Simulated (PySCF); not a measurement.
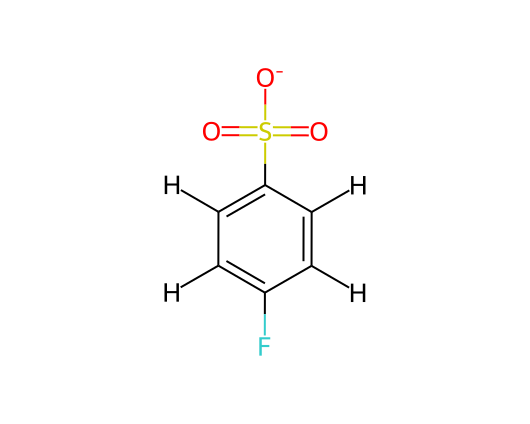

2D structure. State: charge −1, singlet.

> Transcribe the drawing into SMILES.

O=S(=O)([O-])c1ccc(F)cc1

> What is the molecular formula?

C6H4FO3S, charge -1.

More results for the same structure follow; atom numbers are the same in all pictures, views and colours differ. The computed structure is the end point of a PBE0-D3(BJ)/def2-SVP optimisation. No frequency run is at hand to confirm it as a minimum.

**Geometry**

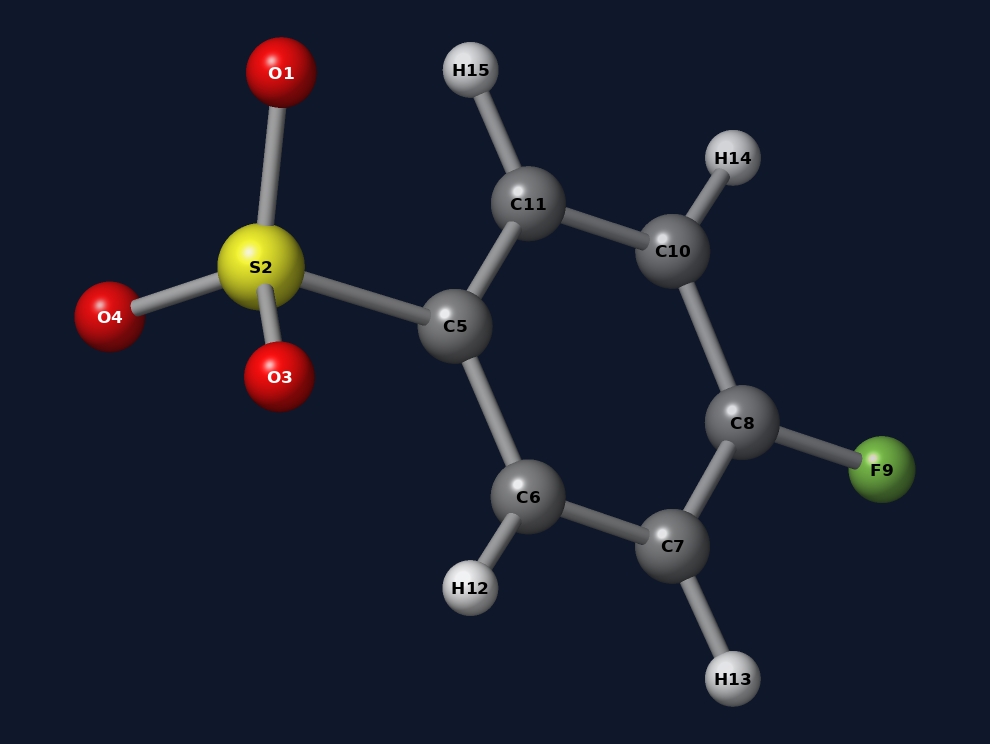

No frequency run is at hand to confirm it as a minimum.

List the bonds and their lengths.

```csv
bond,length (Å),order
O1–S2,1.478,delocalised
S2–O3,1.478,delocalised
S2–O4,1.476,delocalised
S2–C5,1.813,single
C5–C6,1.394,aromatic
C5–C11,1.394,aromatic
C6–C7,1.394,aromatic
C6–H12,1.093,single
C7–C8,1.389,aromatic
C7–H13,1.093,single
C8–F9,1.345,single
C8–C10,1.390,aromatic
C10–C11,1.394,aromatic
C10–H14,1.093,single
C11–H15,1.093,single
```

**Electronic properties**

No frequency run is at hand to confirm it as a minimum. Level of theory: PBE0/pcSseg-1 in tetrahydrofuran (IEF-PCM) (PySCF 2.14.0).

> What is the LUMO energy (Kohn–Sham orbital)?

−0.18 eV.

> Give the HOMO energy (Kohn–Sham orbital) at this level.

−6.51 eV.

**Charges**

The questions are on ESP-fitted charges. No frequency run is at hand to confirm it as a minimum. Method: PBE0/pcSseg-1 in acetone (IEF-PCM) (PySCF 2.14.0).

> Which atom carries the highest charge (most positive or least negative)?

S2 (1.14 e).

> And the lowest?

O1, O3, O4 (−0.68 e).

List the ESP-fitted charges.

```
atom  value (e)
  O1      −0.68
  S2       1.14
  O3      −0.68
  O4      −0.68
  C5      −0.18
  C6      −0.05
  C7      −0.36
  C8       0.42
  F9      −0.23
 C10      −0.36
 C11      −0.06
 H12       0.16
 H13       0.21
 H14       0.21
 H15       0.16
```

**NMR shielding**

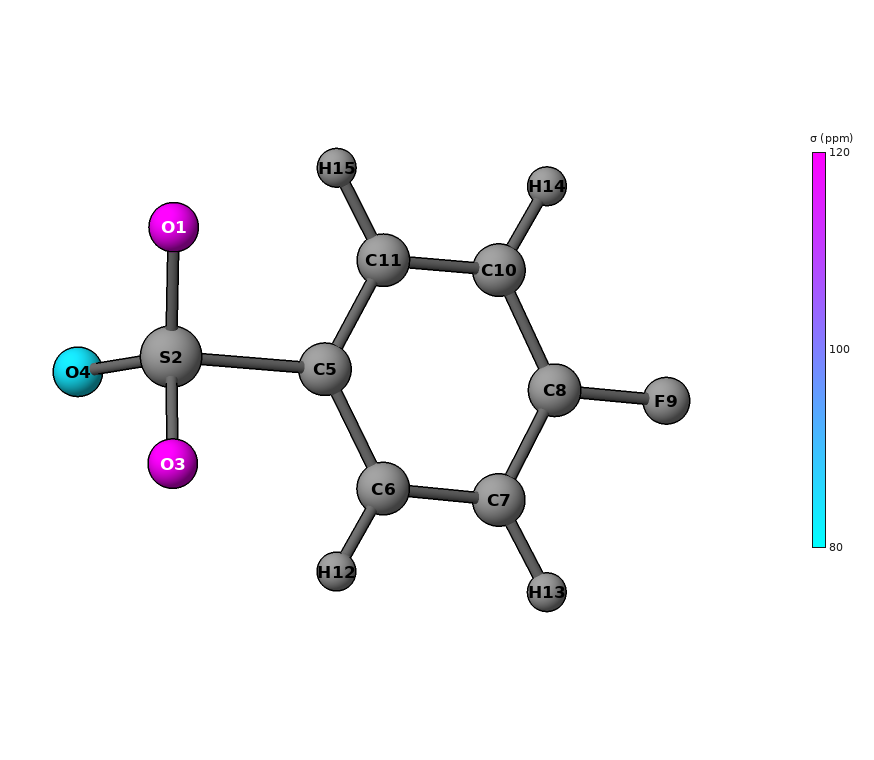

Atoms are coloured by their isotropic NMR shieldings (O only, the others grey). No frequency run is at hand to confirm it as a minimum. Method: GIAO PBE0/pcSseg-1 NMR shielding, non-relativistic, IEF-PCM tetrahydrofuran (PySCF 2.14.0).

List the isotropic NMR shieldings of the O atoms.

```csv
atom,σ (ppm)
O1,119.3
O3,119.7
O4,83.7
```

Wall-clock times with 15 atoms in the input: PBE0/pcSseg-1 NMR shielding (2 runs), 33 s each; PBE0-D3(BJ)/def2-SVP geometry optimisation, 2.1 min. They ran on one thread (processor not recorded). This isn't a like-for-like benchmark.
